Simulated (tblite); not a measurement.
**Geometry relaxation of CH₅O₂Si₂ (part 2 of 2)**

The same run, continued: CH₅O₂Si₂, multiplicity 2; GFN2-xTB geometry optimisation, gas phase (tblite 0.8.0). It belongs to a series of runs on one base structure; here: H removed from Si.

Geometry of the input (Å):
```
O  -2.6815  -1.3529  0.8187
C  -2.0445  -0.3179  0.6439
Si -0.4550  -0.3212  -0.3257
O  0.8877  -0.3515  0.6811
Si 2.2229  0.5327  0.2218
H  -2.4356  0.5941  1.1096
H  -0.3556  0.9079  -1.1368
H  -0.3863  -1.5356  -1.1748
H  2.0857  1.9552  0.0991
H  3.1710  -0.1060  -0.6650
```

Trajectory as extended XYZ, continued
```
10
Properties=species:S:1:pos:R:3:forces:R:3 step=69 energy=-443.06570
O    -3.0290   -0.8385    0.6181    0.0890   0.0600   0.0000
C    -1.9266   -0.3574    0.7254   -0.0720  -0.0430   0.0120
Si   -0.5821   -0.3870   -0.6327   -0.0050   0.0070   0.0040
O     0.7355    0.1242    0.1529    0.0260  -0.0130  -0.0090
Si    2.2591    0.5863    0.4906   -0.0020   0.0060  -0.0120
H    -1.6391    0.1308    1.6854   -0.0420  -0.0110   0.0130
H    -0.8980    0.5608   -1.7004   -0.0030  -0.0120  -0.0150
H    -0.3477   -1.7405   -1.1231    0.0150   0.0100   0.0060
H     2.2654    2.0391    0.4544   -0.0050  -0.0040   0.0110
H     3.1714   -0.1132   -0.3988    0.0000  -0.0020  -0.0100
10
Properties=species:S:1:pos:R:3:forces:R:3 step=72 energy=-443.06703
O    -3.0492   -0.7760    0.5845   -0.0580  -0.0120  -0.0120
C    -1.9289   -0.3541    0.7250    0.0530   0.0340   0.0290
Si   -0.5711   -0.4019   -0.6202    0.0010   0.0180   0.0110
O     0.7503    0.0735    0.1813    0.0080  -0.0060  -0.0130
Si    2.2610    0.5961    0.4864    0.0230   0.0050  -0.0180
H    -1.6376    0.0929    1.7049   -0.0260  -0.0200  -0.0070
H    -0.8598    0.5602   -1.6828   -0.0110  -0.0180  -0.0140
H    -0.3610   -1.7562   -1.1196    0.0190   0.0140   0.0110
H     2.2291    2.0486    0.4318   -0.0140  -0.0080   0.0160
H     3.1762   -0.0784   -0.4196    0.0050  -0.0070  -0.0050
10
Properties=species:S:1:pos:R:3:forces:R:3 step=75 energy=-443.06804
O    -3.0597   -0.7386    0.5659    0.0040   0.0000   0.0060
C    -1.9295   -0.3497    0.7298   -0.0080   0.0340   0.0130
Si   -0.5677   -0.4057   -0.6129    0.0050   0.0000   0.0080
O     0.7625    0.0503    0.1845    0.0020   0.0190   0.0050
Si    2.2653    0.5991    0.4792    0.0110  -0.0090  -0.0090
H    -1.6426    0.0723    1.7231   -0.0110  -0.0380  -0.0470
H    -0.8543    0.5524   -1.6808   -0.0100  -0.0150   0.0060
H    -0.3496   -1.7573   -1.1159   -0.0110   0.0010   0.0140
H     2.2019    2.0500    0.4288    0.0050   0.0010   0.0110
H     3.1825   -0.0681   -0.4299    0.0110   0.0070  -0.0070
10
Properties=species:S:1:pos:R:3:forces:R:3 step=78 energy=-443.06867
O    -3.0598   -0.7387    0.5720    0.0630   0.0370   0.0050
C    -1.9287   -0.3467    0.7307   -0.0550  -0.0340  -0.0090
Si   -0.5736   -0.3993   -0.6190    0.0060  -0.0030   0.0090
O     0.7581    0.0727    0.1679    0.0060   0.0190   0.0010
Si    2.2658    0.5989    0.4803   -0.0120  -0.0070  -0.0160
H    -1.6334    0.0576    1.7273   -0.0080  -0.0090  -0.0270
H    -0.8707    0.5391   -1.7012   -0.0040  -0.0010   0.0140
H    -0.3511   -1.7551   -1.1099   -0.0050  -0.0020   0.0190
H     2.2177    2.0514    0.4461    0.0070  -0.0150   0.0070
H     3.1847   -0.0752   -0.4224    0.0040   0.0150  -0.0040
10
Properties=species:S:1:pos:R:3:forces:R:3 step=81 energy=-443.06932
O    -3.0728   -0.6849    0.5480    0.0120   0.0220  -0.0040
C    -1.9300   -0.3420    0.7308   -0.0240  -0.0410  -0.0240
Si   -0.5690   -0.4063   -0.6122    0.0020  -0.0030   0.0080
O     0.7664    0.0558    0.1754   -0.0030   0.0180  -0.0060
Si    2.2682    0.6057    0.4752   -0.0090   0.0000  -0.0050
H    -1.6305    0.0107    1.7441    0.0110   0.0140  -0.0030
H    -0.8553    0.5242   -1.7032   -0.0060   0.0110   0.0150
H    -0.3654   -1.7676   -1.0966    0.0120  -0.0040   0.0240
H     2.2058    2.0582    0.4465   -0.0020  -0.0220   0.0080
H     3.1916   -0.0491   -0.4361    0.0060   0.0050  -0.0120
10
Properties=species:S:1:pos:R:3:forces:R:3 step=85 energy=-443.07016
O    -3.0888   -0.6067    0.5133   -0.0440  -0.0080  -0.0010
C    -1.9323   -0.3400    0.7289    0.0280   0.0040  -0.0010
Si   -0.5621   -0.4188   -0.6018   -0.0070   0.0000  -0.0080
O     0.7766    0.0474    0.1776   -0.0120  -0.0050  -0.0080
Si    2.2763    0.6088    0.4658    0.0000  -0.0080   0.0000
H    -1.6312   -0.0451    1.7601    0.0080   0.0060   0.0030
H    -0.8579    0.5026   -1.6970    0.0100   0.0130  -0.0010
H    -0.3652   -1.7861   -1.0712    0.0220  -0.0110   0.0160
H     2.1874    2.0587    0.4571    0.0100   0.0070   0.0100
H     3.2061   -0.0162   -0.4610   -0.0160   0.0040  -0.0100
10
Properties=species:S:1:pos:R:3:forces:R:3 step=88 energy=-443.07049
O    -3.0868   -0.6276    0.5280    0.0100  -0.0010   0.0070
C    -1.9310   -0.3440    0.7290   -0.0150   0.0130   0.0020
Si   -0.5685   -0.4150   -0.6099    0.0020  -0.0030  -0.0030
O     0.7669    0.0690    0.1644    0.0060  -0.0040   0.0000
Si    2.2730    0.6045    0.4696   -0.0150   0.0060  -0.0040
H    -1.6233   -0.0310    1.7537   -0.0030  -0.0060  -0.0110
H    -0.8734    0.5033   -1.7053    0.0080   0.0060  -0.0010
H    -0.3564   -1.7822   -1.0738    0.0140  -0.0040   0.0110
H     2.2055    2.0562    0.4672    0.0060  -0.0060   0.0110
H     3.2029   -0.0285   -0.4512   -0.0140   0.0000  -0.0120
10
Properties=species:S:1:pos:R:3:forces:R:3 step=91 energy=-443.07074
O    -3.0892   -0.6248    0.5282   -0.0160  -0.0080  -0.0050
C    -1.9328   -0.3435    0.7268    0.0140   0.0110   0.0050
Si   -0.5693   -0.4153   -0.6108   -0.0080  -0.0030  -0.0060
O     0.7654    0.0746    0.1599   -0.0120  -0.0090   0.0100
Si    2.2721    0.6031    0.4672    0.0180  -0.0040   0.0060
H    -1.6220   -0.0341    1.7508   -0.0010   0.0040   0.0110
H    -0.8751    0.5035   -1.7053    0.0070  -0.0040  -0.0120
H    -0.3494   -1.7848   -1.0635    0.0060  -0.0040  -0.0040
H     2.2091    2.0538    0.4756    0.0050   0.0160   0.0090
H     3.2001   -0.0277   -0.4570   -0.0120   0.0010  -0.0140
10
Properties=species:S:1:pos:R:3:forces:R:3 step=94 energy=-443.07100
O    -3.0968   -0.5981    0.5170    0.0210   0.0080  -0.0010
C    -1.9362   -0.3395    0.7255   -0.0090  -0.0150  -0.0050
Si   -0.5676   -0.4190   -0.6073    0.0010   0.0020   0.0050
O     0.7698    0.0625    0.1655   -0.0060   0.0100   0.0140
Si    2.2735    0.6063    0.4625    0.0070  -0.0110   0.0030
H    -1.6245   -0.0574    1.7571   -0.0020   0.0120   0.0060
H    -0.8614    0.4984   -1.7064    0.0020  -0.0120  -0.0090
H    -0.3501   -1.7924   -1.0500   -0.0010   0.0000  -0.0100
H     2.2049    2.0572    0.4810   -0.0030   0.0020   0.0070
H     3.1974   -0.0134   -0.4732   -0.0100   0.0030  -0.0120
10
Properties=species:S:1:pos:R:3:forces:R:3 step=97 energy=-443.07123
O    -3.1015   -0.5716    0.5073   -0.0190  -0.0100  -0.0070
C    -1.9377   -0.3395    0.7262    0.0180   0.0110  -0.0050
Si   -0.5666   -0.4245   -0.6044    0.0200   0.0020   0.0100
O     0.7698    0.0618    0.1686    0.0050   0.0130   0.0150
Si    2.2751    0.6060    0.4600   -0.0110   0.0100  -0.0030
H    -1.6288   -0.0743    1.7634    0.0120   0.0050  -0.0030
H    -0.8576    0.4875   -1.7091    0.0000  -0.0170   0.0010
H    -0.3462   -1.8000   -1.0422   -0.0060   0.0120  -0.0030
H     2.2078    2.0581    0.4914   -0.0100  -0.0220   0.0090
H     3.1946    0.0010   -0.4893   -0.0090  -0.0050  -0.0140
10
Properties=species:S:1:pos:R:3:forces:R:3 step=100 energy=-443.07207
O    -3.1113   -0.5097    0.4790   -0.1210  -0.0430  -0.0290
C    -1.9433   -0.3369    0.7220    0.1020   0.0560   0.0100
Si   -0.5584   -0.4380   -0.5922    0.0190   0.0000   0.0030
O     0.7667    0.0697    0.1870    0.0000   0.0010   0.0160
Si    2.2817    0.6015    0.4475    0.0030   0.0220  -0.0070
H    -1.6420   -0.1071    1.7696    0.0250  -0.0030   0.0050
H    -0.8442    0.4554   -1.7132    0.0010  -0.0200  -0.0010
H    -0.3256   -1.8189   -1.0092   -0.0100   0.0190   0.0000
H     2.2137    2.0515    0.5357   -0.0100  -0.0280   0.0100
H     3.1713    0.0371   -0.5544   -0.0110  -0.0030  -0.0070
10
Properties=species:S:1:pos:R:3:forces:R:3 step=103 energy=-443.07317
O    -3.1151   -0.4705    0.4508   -0.1890  -0.0310  -0.0440
C    -1.9483   -0.3248    0.7136    0.1460   0.0100   0.0050
Si   -0.5455   -0.4449   -0.5757    0.0120   0.0130  -0.0010
O     0.7624    0.0743    0.2264   -0.0230  -0.0030  -0.0010
Si    2.2881    0.5978    0.4284    0.0010  -0.0340   0.0280
H    -1.6562   -0.1258    1.7680    0.0250   0.0240   0.0500
H    -0.8081    0.4201   -1.7230   -0.0010   0.0040  -0.0080
H    -0.3084   -1.8305   -0.9694    0.0020  -0.0170  -0.0030
H     2.2199    2.0376    0.5910   -0.0040   0.0350   0.0070
H     3.1201    0.0714   -0.6383    0.0300  -0.0020  -0.0320
10
Properties=species:S:1:pos:R:3:forces:R:3 step=107 energy=-443.07385
O    -3.1173   -0.4952    0.4631    0.0420  -0.0080   0.0040
C    -1.9477   -0.3272    0.7123   -0.0360   0.0080   0.0050
Si   -0.5466   -0.4433   -0.5797   -0.0120  -0.0070  -0.0040
O     0.7505    0.0884    0.2309    0.0080  -0.0010   0.0050
Si    2.2840    0.5902    0.4313    0.0010   0.0010   0.0070
H    -1.6475   -0.0984    1.7607   -0.0090   0.0040  -0.0060
H    -0.8073    0.4216   -1.7276   -0.0050   0.0030  -0.0080
H    -0.2943   -1.8262   -0.9770   -0.0080   0.0010   0.0060
H     2.2292    2.0318    0.6021    0.0000  -0.0050   0.0060
H     3.1057    0.0630   -0.6445    0.0210   0.0050  -0.0130
10
Properties=species:S:1:pos:R:3:forces:R:3 step=110 energy=-443.07402
O    -3.1116   -0.5246    0.4738   -0.0280  -0.0120  -0.0040
C    -1.9455   -0.3281    0.7143    0.0210   0.0060  -0.0030
Si   -0.5496   -0.4375   -0.5838    0.0020   0.0030  -0.0010
O     0.7495    0.0904    0.2266   -0.0040  -0.0060  -0.0060
Si    2.2825    0.5893    0.4357    0.0110  -0.0050  -0.0020
H    -1.6441   -0.0781    1.7569   -0.0080   0.0080   0.0090
H    -0.8140    0.4321   -1.7281   -0.0030   0.0000   0.0010
H    -0.2988   -1.8180   -0.9887   -0.0060  -0.0050   0.0040
H     2.2274    2.0323    0.5920    0.0050  -0.0030   0.0040
H     3.1131    0.0468   -0.6269    0.0090   0.0140  -0.0010
10
Properties=species:S:1:pos:R:3:forces:R:3 step=113 energy=-443.07436
O    -3.1073   -0.5645    0.4859   -0.0610  -0.0120  -0.0240
C    -1.9466   -0.3277    0.7146    0.0320  -0.0060  -0.0060
Si   -0.5542   -0.4299   -0.5877    0.0140  -0.0010   0.0050
O     0.7453    0.1020    0.2193    0.0120  -0.0070  -0.0110
Si    2.2837    0.5818    0.4368    0.0080  -0.0110  -0.0120
H    -1.6487   -0.0489    1.7497    0.0120   0.0220   0.0320
H    -0.8214    0.4383   -1.7323   -0.0050   0.0010   0.0010
H    -0.3010   -1.8106   -0.9902   -0.0070  -0.0060  -0.0020
H     2.2386    2.0240    0.5981    0.0060   0.0090   0.0080
H     3.1205    0.0401   -0.6224   -0.0110   0.0130   0.0080
10
Properties=species:S:1:pos:R:3:forces:R:3 step=116 energy=-443.07483
O    -3.1082   -0.5774    0.4773   -0.0700  -0.0140  -0.0230
C    -1.9523   -0.3243    0.7122    0.0500   0.0060  -0.0020
Si   -0.5516   -0.4300   -0.5815    0.0050  -0.0100   0.0110
O     0.7437    0.1083    0.2281    0.0170  -0.0090  -0.0150
Si    2.2900    0.5693    0.4285    0.0060   0.0120  -0.0040
H    -1.6664   -0.0266    1.7460    0.0120   0.0150   0.0150
H    -0.8123    0.4288   -1.7353   -0.0060  -0.0040   0.0090
H    -0.2940   -1.8137   -0.9709   -0.0100  -0.0070  -0.0090
H     2.2521    2.0066    0.6293    0.0070   0.0160   0.0180
H     3.1081    0.0636   -0.6619   -0.0100  -0.0050  -0.0010
10
Properties=species:S:1:pos:R:3:forces:R:3 step=119 energy=-443.07536
O    -3.1158   -0.5494    0.4482    0.0320   0.0090   0.0140
C    -1.9592   -0.3174    0.7077   -0.0250  -0.0060  -0.0020
Si   -0.5443   -0.4405   -0.5681    0.0040  -0.0060   0.0020
O     0.7502    0.1040    0.2402    0.0080  -0.0090  -0.0200
Si    2.3006    0.5633    0.4137   -0.0060   0.0250   0.0010
H    -1.6875   -0.0304    1.7494   -0.0040   0.0050  -0.0190
H    -0.7996    0.4050   -1.7339    0.0030  -0.0130   0.0180
H    -0.2890   -1.8305   -0.9392   -0.0100   0.0050  -0.0080
H     2.2660    1.9915    0.6745    0.0010   0.0030   0.0180
H     3.0875    0.1090   -0.7208   -0.0030  -0.0130  -0.0050
10
Properties=species:S:1:pos:R:3:forces:R:3 step=122 energy=-443.07584
O    -3.1119   -0.5778    0.4507    0.0370   0.0120   0.0160
C    -1.9607   -0.3169    0.7080   -0.0350  -0.0100   0.0000
Si   -0.5458   -0.4411   -0.5667    0.0010   0.0010  -0.0020
O     0.7541    0.1108    0.2266    0.0200   0.0010   0.0030
Si    2.3058    0.5637    0.4105   -0.0110  -0.0260  -0.0040
H    -1.6988   -0.0009    1.7432    0.0020   0.0060  -0.0090
H    -0.8097    0.4029   -1.7300   -0.0010   0.0040  -0.0100
H    -0.2960   -1.8304   -0.9405    0.0010  -0.0100  -0.0050
H     2.2812    1.9864    0.6953   -0.0080   0.0180   0.0080
H     3.0906    0.1081   -0.7253   -0.0060   0.0050   0.0030
10
Properties=species:S:1:pos:R:3:forces:R:3 step=125 energy=-443.07596
O    -3.1089   -0.5942    0.4568    0.0110   0.0040   0.0100
C    -1.9604   -0.3181    0.7080   -0.0020   0.0060   0.0030
Si   -0.5451   -0.4402   -0.5671   -0.0020  -0.0030   0.0000
O     0.7530    0.1093    0.2309   -0.0040  -0.0040  -0.0030
Si    2.3045    0.5613    0.4120    0.0080   0.0040   0.0010
H    -1.6995    0.0172    1.7378    0.0000  -0.0010  -0.0110
H    -0.8073    0.4085   -1.7279   -0.0010   0.0010  -0.0050
H    -0.2934   -1.8276   -0.9473   -0.0020  -0.0060  -0.0020
H     2.2808    1.9859    0.6940   -0.0060  -0.0080   0.0030
H     3.0852    0.1025   -0.7254   -0.0020   0.0070   0.0050
10
Properties=species:S:1:pos:R:3:forces:R:3 step=128 energy=-443.07601
O    -3.1068   -0.6029    0.4571   -0.0070   0.0020   0.0050
C    -1.9609   -0.3161    0.7072    0.0100  -0.0010  -0.0020
Si   -0.5442   -0.4410   -0.5660    0.0020  -0.0020  -0.0080
O     0.7544    0.1087    0.2309   -0.0020  -0.0030  -0.0030
Si    2.3072    0.5583    0.4118   -0.0100   0.0030   0.0010
H    -1.7040    0.0295    1.7339    0.0050   0.0050   0.0020
H    -0.8078    0.4074   -1.7275    0.0040  -0.0050   0.0000
H    -0.2950   -1.8294   -0.9455   -0.0020   0.0030   0.0010
H     2.2847    1.9811    0.7026   -0.0070  -0.0040   0.0060
H     3.0815    0.1090   -0.7329    0.0080   0.0010  -0.0040
10
Properties=species:S:1:pos:R:3:forces:R:3 step=132 energy=-443.07653
O    -3.1046   -0.5992    0.4666    0.0010   0.0070  -0.0090
C    -1.9583   -0.3027    0.7042    0.0220  -0.0310  -0.0220
Si   -0.5431   -0.4536   -0.5715   -0.0350   0.0120   0.0090
O     0.7554    0.1108    0.2157    0.0100  -0.0110  -0.0080
Si    2.3116    0.5482    0.4048   -0.0340  -0.0380  -0.0210
H    -1.6993    0.0652    1.7219    0.0190   0.0180   0.0110
H    -0.8117    0.3799   -1.7445    0.0180  -0.0250   0.0190
H    -0.2968   -1.8499   -0.9285   -0.0050   0.0320   0.0040
H     2.2843    1.9508    0.7738    0.0000   0.0260   0.0080
H     3.0713    0.1552   -0.7708    0.0040   0.0110   0.0100
10
Properties=species:S:1:pos:R:3:forces:R:3 step=135 energy=-443.07691
O    -3.0990   -0.5227    0.5036    0.0540   0.0060  -0.0320
C    -1.9349   -0.2641    0.7003   -0.0240  -0.0290   0.0070
Si   -0.5483   -0.5030   -0.5958   -0.0730   0.0040   0.0540
O     0.7675    0.0565    0.1670   -0.0020  -0.0150  -0.0300
Si    2.3034    0.5352    0.3887    0.0630   0.0840  -0.0250
H    -1.6386    0.1306    1.6998    0.0330   0.0010  -0.0330
H    -0.8033    0.2974   -1.7941    0.0150  -0.0180   0.0130
H    -0.3350   -1.9160   -0.9096   -0.0040   0.0470   0.0090
H     2.2203    1.8831    0.9402    0.0170  -0.1210  -0.0720
H     3.0768    0.3077   -0.8284   -0.0800   0.0410   0.1090
10
Properties=species:S:1:pos:R:3:forces:R:3 step=138 energy=-443.07873
O    -3.0991   -0.5023    0.4952    0.0030   0.0000  -0.0010
C    -1.9323   -0.2680    0.7027   -0.0150  -0.0010   0.0000
Si   -0.5517   -0.5018   -0.5933    0.0060  -0.0060  -0.0050
O     0.7733    0.0373    0.1674    0.0030   0.0030  -0.0020
Si    2.2995    0.5413    0.3964    0.0170   0.0120   0.0030
H    -1.6284    0.1022    1.7080    0.0040   0.0030   0.0050
H    -0.7973    0.3050   -1.7874   -0.0030   0.0020  -0.0030
H    -0.3457   -1.9114   -0.9168   -0.0020   0.0020   0.0010
H     2.2071    1.8997    0.9039   -0.0020  -0.0180  -0.0080
H     3.0836    0.3027   -0.8043   -0.0110   0.0040   0.0090
10
Properties=species:S:1:pos:R:3:forces:R:3 step=141 energy=-443.07881
O    -3.0964   -0.4988    0.5003    0.0030   0.0010   0.0020
C    -1.9289   -0.2635    0.7024   -0.0030  -0.0020  -0.0030
Si   -0.5518   -0.5065   -0.5967    0.0000   0.0010   0.0010
O     0.7775    0.0295    0.1582    0.0010   0.0010   0.0000
Si    2.3006    0.5390    0.3984    0.0000   0.0050  -0.0050
H    -1.6210    0.1139    1.7042   -0.0010   0.0000   0.0010
H    -0.7999    0.2989   -1.7916    0.0010  -0.0010   0.0010
H    -0.3529   -1.9180   -0.9161    0.0000   0.0010   0.0000
H     2.1972    1.8914    0.9182    0.0010  -0.0080  -0.0020
H     3.0845    0.3188   -0.8055   -0.0030   0.0020   0.0050
```

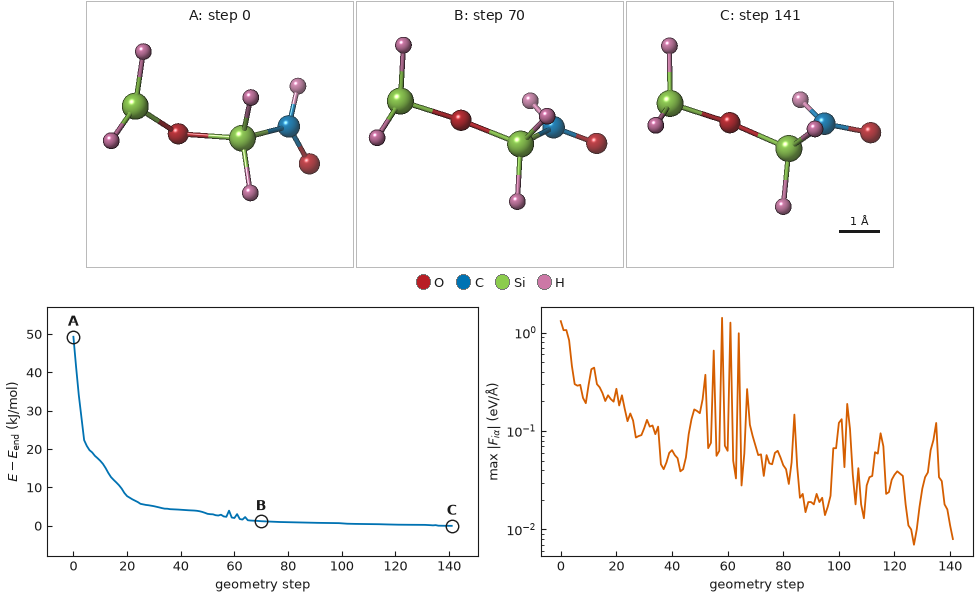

Frames of the relaxation (ball-and-stick view, seen at a tilt) above the curves, on which the letters mark them (steps are counted from 0).

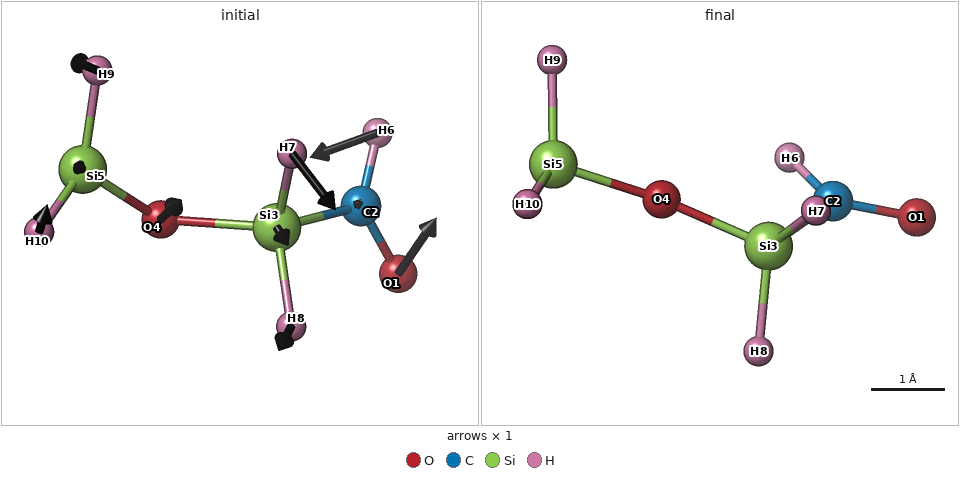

Before (left) and after (right) the relaxation, at one scale (ball-and-stick view, seen at a tilt). The black arrows give the displacements, at true length. The energy falls by 49.3 kJ/mol in 141 geometry steps. The largest force component goes from 1.3 to 0.008 eV/Å. The largest move after the best rigid fit is that of H6, 1.06 Å. Largest moves by element: H 1.06 Å, O 1.01 Å, Si 0.35 Å, C 0.13 Å. Among the contacts that change: Si3–O4 1.679 → 1.620 Å, C2–Si3 1.862 → 1.909 Å, O4–Si5 1.666 → 1.624 Å, O1–C2 1.228 → 1.208 Å. Among the angles that change: Si3–O4–Si5 117.8° → 160.5°, O4–Si5–H9 118.2° → 106.2°, C2–Si3–O4 111.8° → 103.5°. (Atoms are counted from 1 in the order of the input.)

The GFN2-xTB geometry optimisation behind this (10 atoms in its input) needed 0.57 s of wall time on one thread of Arm Neoverse V2, with a peak memory of 0.18 GiB. The host was shared, so the time is rough.
